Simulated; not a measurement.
A series of calculations on AlPH4OClF

### Relaxation

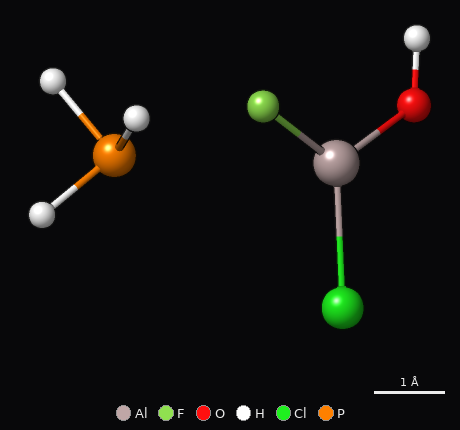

Starting structure of AlPH4OClF. Style: ball-and-stick. Shown at a tilt.

The run was meant to prepare an end point of a later path (reaction) calculation, from a guessed geometry; whether the relaxed structure still is that end point isn't judged here.

Computed with RKS BLYP/def2-SVP.

Input
```yaml
crystal:
  periodic: [false, false, false]
  atoms:
    - { symbol: Al, position_ang: [-0.052066, -0.47072, -0.302961] }
    - { symbol: F, position_ang: [-0.168556, -0.560207, 1.377622] }
    - { symbol: O, position_ang: [1.44548, -0.607167, -1.10479] }
    - { symbol: H, position_ang: [2.29653, -0.679956, -0.640807] }
    - { symbol: Cl, position_ang: [-1.822824, -0.425977, -1.431844] }
    - { symbol: P, position_ang: [-0.489597, 2.683137, 1.092953] }
    - { symbol: H, position_ang: [-1.775105, 3.121128, 1.567027] }
    - { symbol: H, position_ang: [0.261044, 3.461135, 2.041501] }
    - { symbol: H, position_ang: [-0.480407, 1.487025, 1.874999] }
basis:
  gaussian: { orbitals: def2-SVP }
hamiltonian:
  xc: blyp
relax:
  f_tol: 0.03
  max_steps: 50
output:
  orbitals: {}
```

Launched with:
```bash
dft run input.yaml --threads 2 --pin off --max-ram 3072MiB --backend cpu --events-out ev --progress --plain --runs-dir out
```

Question: What does the optimiser find from here?

Answer: Over 22 accepted moves (23 points after the start) the energy falls by 11.3 kcal/mol. The largest force component goes from 0.27 to 0.022 eV/Å. The line search rejected the trial step at point 11 of the run, counted from 0. H7 moves most after the best rigid fit: 1.55 Å. By element the largest moves are H 1.55 Å, O 0.80 Å, F 0.75 Å, P 0.69 Å, Cl 0.57 Å, Al 0.42 Å. Some distances before and after: Al1–P6 3.477 → 2.568 Å, Al1–Cl5 2.100 → 2.136 Å, Al1–O3 1.704 → 1.724 Å, P6–H7 1.438 → 1.427 Å. New bonds form, among them: Al1–P6 (3.48 → 2.57 Å). Among the angles between lasting bonds that change: H7–P6–H8 94.8° → 98.7°, Al1–O3–H4 123.4° → 120.9°, O3–Al1–Cl5 119.3° → 116.9°.

Step by step:

```csv
step,"E − E(0), kcal/mol","largest force component, eV/Å",note
0,0.00,0.2657,
1,-0.74,0.4359,
2,-1.43,0.6019,
3,-2.24,1.2111,
4,-4.46,1.2002,
5,-7.15,1.0457,
6,-9.13,0.2850,
7,-9.67,0.5737,
8,-10.18,0.1713,
9,-10.21,0.1095,
10,-10.34,0.0342,
11,-10.33,0.2906,rejected
12,-10.37,0.0457,
13,-10.47,0.0755,
14,-10.51,0.3202,
15,-10.64,0.1887,
16,-10.88,0.1062,
17,-10.95,0.2630,
18,-11.16,0.1781,
19,-11.24,0.1181,
20,-11.29,0.0776,
21,-11.31,0.0884,
22,-11.33,0.0404,
23,-11.33,0.0224,
```

The structure at the end:

```xyz
9

Al   -0.0428   -0.2378    0.0422
F     0.2127   -1.2029    1.4047
O     1.2891    0.1678   -0.9742
H     2.1738   -0.1974   -0.8058
Cl   -1.9651   -0.3556   -0.8824
P    -0.4977    2.0041    1.2080
H    -0.8088    3.1054    0.3550
H     0.4738    2.6414    2.0402
H    -1.6207    2.0835    2.0861
```

After the run, drawn alike:

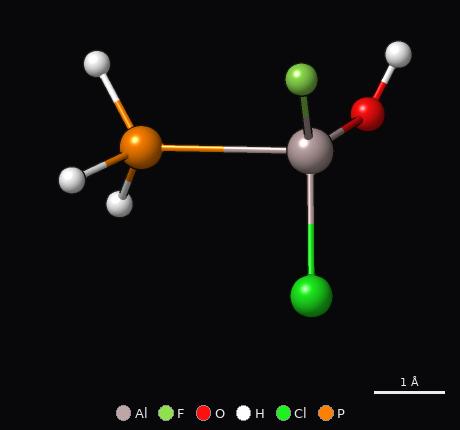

### Relaxation

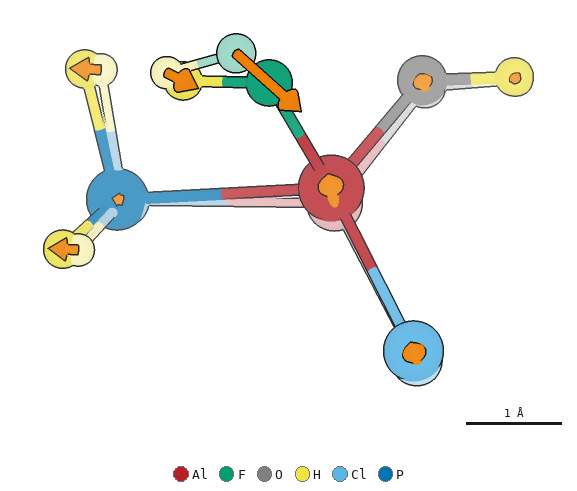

A relaxation of AlPH4OClF. The starting structure is drawn faded, the final one solid; orange arrows show the displacements, 2 times their true length. The two geometries are superimposed by the best rigid fit.

A ball-and-stick model, seen at a tilt.

The run was meant to prepare an end point of a later path (reaction) calculation, from a guessed geometry; whether the relaxed structure still is that end point isn't judged here.

Level of theory: RKS BLYP/def2-SVP.

Input file:
```yaml
crystal:
  periodic: [false, false, false]
  atoms:
    - { symbol: Al, position_ang: [-0.112362, 0.598252, -0.420445] }
    - { symbol: F, position_ang: [-0.388628, -0.032932, 2.374978] }
    - { symbol: O, position_ang: [1.496985, 0.045077, -0.623848] }
    - { symbol: H, position_ang: [1.742949, -0.801087, -1.036486] }
    - { symbol: Cl, position_ang: [-1.777048, -0.409021, -1.276462] }
    - { symbol: P, position_ang: [-0.300262, 2.727356, 0.428986] }
    - { symbol: H, position_ang: [-1.54632, 2.486891, 1.113802] }
    - { symbol: H, position_ang: [0.506363, 2.491692, 1.603247] }
    - { symbol: H, position_ang: [-0.407177, 0.902171, 2.309928] }
basis:
  gaussian: { orbitals: def2-SVP }
hamiltonian:
  xc: blyp
relax:
  f_tol: 0.03
  max_steps: 50
```

Command:
```bash
dft run input.yaml --threads 2 --pin off --max-ram 3072MiB --backend cpu --events-out ev --progress --plain --runs-dir out
```

Q: What happened in the run?

A: The largest move after the best rigid fit is that of F2, 0.57 Å. Largest moves by element: F 0.57 Å, Al 0.28 Å, H 0.23 Å, Cl 0.18 Å, O 0.12 Å, P 0.06 Å. Some distances before and after: Al1–F2 2.879 → 2.068 Å, Al1–H9 2.763 → 2.305 Å, Al1–P6 2.300 → 2.393 Å, F2–H9 0.938 → 0.971 Å. New bonds form, among them: Al1–F2 (2.88 → 2.07 Å). Bond angles that change, for instance: Cl5–Al1–P6 121.6° → 119.2°. After 5 accepted moves (6 points after the start) the energy has fallen by 6.98 kcal/mol. Largest force component: 0.63 eV/Å at the start, 0.026 eV/Å at the end. The line search rejected the trial step at point 4 of the run, counted from 0.

### Path

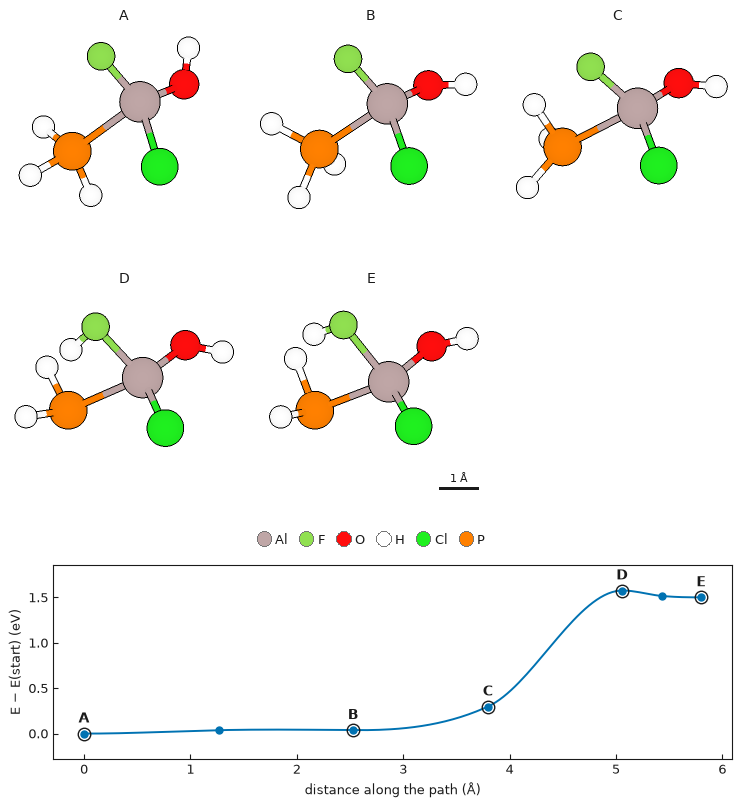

NEB run on AlPH$_{4}$OClF. Images are numbered from 0 (start) to 6 (end). Frames A to E are images 0, 2, 3, 4, 6. Style: ball-and-stick. Shown from a free direction.

The calculation used an electronic-structure code, RKS BLYP/def2-SVP. Set-up: 5 movable images; climbing image; force threshold 0.03 eV/Å; iteration limit 60; starting path through a guess of the saddle point.

> Describe the mechanism and the energy profile.

The energy climbs by 1.58 eV to image 4 and then falls by 0.08 eV, so the end point sits at +1.50 eV. A hydrogen atom shifts from one atom to another. Breaking: H–P (1.43 → 2.51 Å). Forming: F–H (3.82 → 0.97 Å). The band is converged. At the top, the vibrational analysis gives one imaginary mode (499i cm⁻¹), as a transition state must have.

The run took 11 min on 2 threads of Intel(R) Xeon(R) Processor @ 2.50GHz (Skylake/Cascade Lake), with other jobs on the host, peak memory 0.16 GiB.
